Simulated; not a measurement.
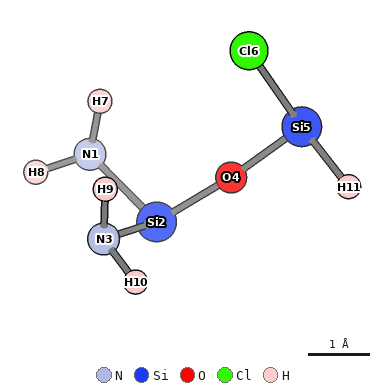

Si2N2H5OCl, before the relaxation. Style: ball-and-stick. Shown at a tilt.

The run was meant to prepare an end point of a later path (hydrogen shift) calculation, from a guessed geometry; whether the relaxed structure still is that end point isn't judged here.

All numbers below come from RKS B3LYP-D4/def2-SVP.

The input:
```yaml
crystal:
  periodic: [false, false, false]
  atoms:
    - { symbol: "N", position_ang: [-1.483, -1.2751, 0.3497] }
    - { symbol: Si, position_ang: [0.1316, -1.2506, 0.0017] }
    - { symbol: "N", position_ang: [0.5071, -0.4699, 1.4517] }
    - { symbol: O, position_ang: [0.3947, -0.1663, -1.0263] }
    - { symbol: Si, position_ang: [0.509, 0.8926, -2.0714] }
    - { symbol: Cl, position_ang: [-0.2706, 2.5697, -1.0782] }
    - { symbol: H, position_ang: [-1.8195, -0.2713, 0.2093] }
    - { symbol: H, position_ang: [-1.5636, -1.3742, 1.3336] }
    - { symbol: H, position_ang: [0.1459, 0.4813, 1.4466] }
    - { symbol: H, position_ang: [1.5464, -0.3064, 1.4784] }
    - { symbol: H, position_ang: [1.9674, 1.1131, -2.0746] }
basis:
  gaussian: { orbitals: def2-SVP }
hamiltonian:
  xc: b3lyp
  dispersion: d4
relax:
  f_tol: 0.02
  max_steps: 50
output:
  orbitals: {}
```

Command:
```bash
dft run input.yaml --threads 2 --pin off --max-ram 3072MiB --backend cpu --events-out ev --progress --plain --runs-dir out
```

> Where does the relaxation end?

The energy falls by 5.402 eV in 31 geometry steps. The largest force component goes from 5.7 to 0.011 eV/Å. Si2 moves most after the best rigid fit: 1.54 Å. By element the largest moves are Si 1.54 Å, Cl 1.43 Å, H 0.98 Å, N 0.71 Å, O 0.54 Å. Some distances before and after: Si5–Cl6 2.099 → 4.193 Å, Si2–Cl6 3.990 → 2.088 Å, O4–Si5 1.492 → 1.668 Å, Si2–O4 1.517 → 1.675 Å. New bonds form, among them: Si2–Cl6 (3.99 → 2.09 Å). Bonds break, among them: Si5–Cl6 (2.10 → 4.19 Å). Among the angles between lasting bonds that change: Si2–O4–Si5 174.3° → 144.0°, N1–Si2–N3 92.5° → 109.4°, Si2–N1–H7 105.4° → 121.1°.

History of the run:

```json
{"step": "0", "E − E(0), eV": "0.0000", "largest force component, eV/Å": "5.6933"}
{"step": "1", "E − E(0), eV": "-1.7083", "largest force component, eV/Å": "3.1747"}
{"step": "2", "E − E(0), eV": "-2.5632", "largest force component, eV/Å": "1.7186"}
{"step": "3", "E − E(0), eV": "-2.8720", "largest force component, eV/Å": "0.9922"}
{"step": "4", "E − E(0), eV": "-3.1357", "largest force component, eV/Å": "0.9410"}
{"step": "5", "E − E(0), eV": "-3.3321", "largest force component, eV/Å": "1.2318"}
{"step": "6", "E − E(0), eV": "-3.6915", "largest force component, eV/Å": "1.3351"}
{"step": "7", "E − E(0), eV": "-3.9913", "largest force component, eV/Å": "1.0439"}
{"step": "8", "E − E(0), eV": "-4.1927", "largest force component, eV/Å": "1.5089"}
{"step": "9", "E − E(0), eV": "-4.3944", "largest force component, eV/Å": "1.2647"}
{"step": "10", "E − E(0), eV": "-4.6546", "largest force component, eV/Å": "0.5956"}
{"step": "11", "E − E(0), eV": "-4.8447", "largest force component, eV/Å": "0.5514"}
{"step": "12", "E − E(0), eV": "-4.9559", "largest force component, eV/Å": "0.6954"}
{"step": "13", "E − E(0), eV": "-5.0473", "largest force component, eV/Å": "0.5307"}
{"step": "14", "E − E(0), eV": "-5.1032", "largest force component, eV/Å": "0.3625"}
{"step": "16", "E − E(0), eV": "-5.1770", "largest force component, eV/Å": "0.6456"}
{"step": "17", "E − E(0), eV": "-5.2080", "largest force component, eV/Å": "0.4578"}
{"step": "18", "E − E(0), eV": "-5.2679", "largest force component, eV/Å": "0.3581"}
{"step": "19", "E − E(0), eV": "-5.3265", "largest force component, eV/Å": "0.2996"}
{"step": "20", "E − E(0), eV": "-5.3350", "largest force component, eV/Å": "0.8141"}
{"step": "21", "E − E(0), eV": "-5.3577", "largest force component, eV/Å": "0.5409"}
{"step": "22", "E − E(0), eV": "-5.3767", "largest force component, eV/Å": "0.2068"}
{"step": "23", "E − E(0), eV": "-5.3829", "largest force component, eV/Å": "0.2127"}
{"step": "24", "E − E(0), eV": "-5.3866", "largest force component, eV/Å": "0.2043"}
{"step": "25", "E − E(0), eV": "-5.3934", "largest force component, eV/Å": "0.1361"}
{"step": "27", "E − E(0), eV": "-5.4000", "largest force component, eV/Å": "0.1043"}
{"step": "28", "E − E(0), eV": "-5.4013", "largest force component, eV/Å": "0.0467"}
{"step": "29", "E − E(0), eV": "-5.4016", "largest force component, eV/Å": "0.0527"}
{"step": "30", "E − E(0), eV": "-5.4016", "largest force component, eV/Å": "0.0704"}
{"step": "31", "E − E(0), eV": "-5.4018", "largest force component, eV/Å": "0.0107"}
```

Final geometry:

```xyz
11

N    -1.7132   -0.7916    0.5597
Si   -0.4223    0.1850    0.0331
N     0.9069   -0.0158    1.0845
O     0.1533   -0.1329   -1.5075
Si    1.4909   -0.0228   -2.4974
Cl   -1.2157    2.1106   -0.1094
H    -2.6708   -0.5761    0.3059
H    -1.5732   -1.7784    0.7480
H     0.7896    0.1211    2.0832
H     1.8291    0.2748    0.7706
H     2.4906    0.5691   -1.4501
```

The end point in the same view:

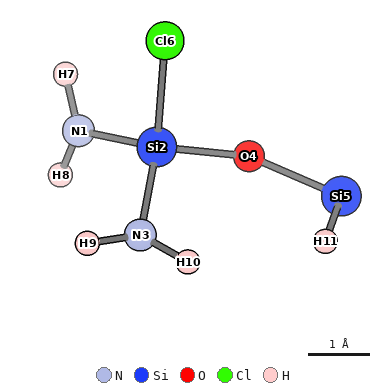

Timing: the B3LYP-D4/def2-SVP relaxation behind this (11 atoms in its input) needed 1.8 min of wall time on 2 threads of Intel Xeon Platinum 8488C (Sapphire Rapids), with a peak memory of 0.33 GiB. The host was shared, so the time is rough. The program was a development build.
